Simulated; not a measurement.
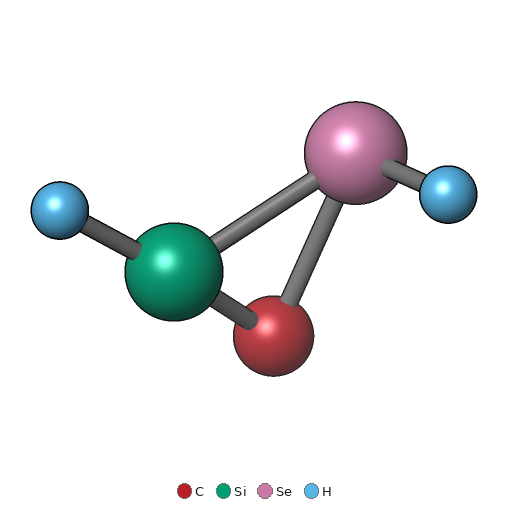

Computed geometry: PBE0-D4/def2-TZVP optimisation. No frequency run is at hand to confirm it as a minimum. Method: RKS PBE0-D4/def2-TZVPP.

Predict the main results.

The species is CH2SeSi.
- HOMO energy (Kohn–Sham orbital): −6.55 eV
- LUMO energy (Kohn–Sham orbital): −2.28 eV
- HOMO–LUMO gap: 4.26 eV

Cost: the PBE0-D4/def2-TZVPP run behind this (5 atoms in its input) took 2.1 s (wall time) on 2 threads of Arm Neoverse V1. The host was shared, and the program was a development build.
